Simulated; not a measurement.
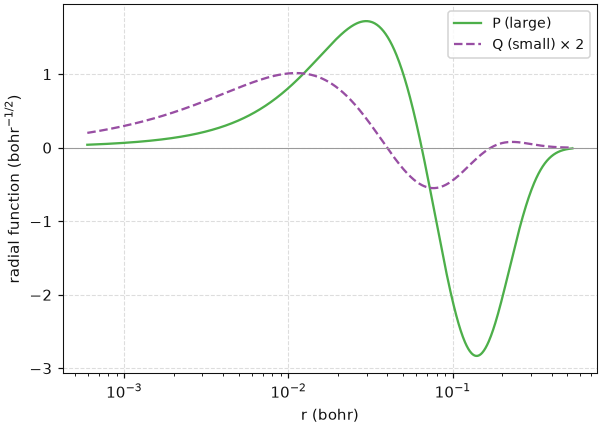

Po⁶⁴⁺ (Z = 84, 20 electrons); electrons: [Ar] 3d2 (3d3/2: 2). Level of theory: Dirac Kohn-Sham, PBE, spin-unpolarised, spherical densities, finite nucleus. Computed with the in-house radial solver.

The plot shows the large and small radial components of one occupied spinor.

Question: Which spinor (n, l, j) is it?

Answer: It is 3p1/2. The spinor has κ = 1: the large component has l = 1 and 1 radial node (r = 0.0648 bohr), the small one has l = 0. The small component carries 0.91 % of the norm; ⟨r⟩ = 0.149 bohr and the eigenvalue is −8081 eV. The nodes of P give n − l − 1 and its extent picks the shell; Q has as many nodes as P for κ < 0 and one more for κ > 0.

Timing: the run behind this took 0.06 s (wall time) on one thread (processor not recorded).
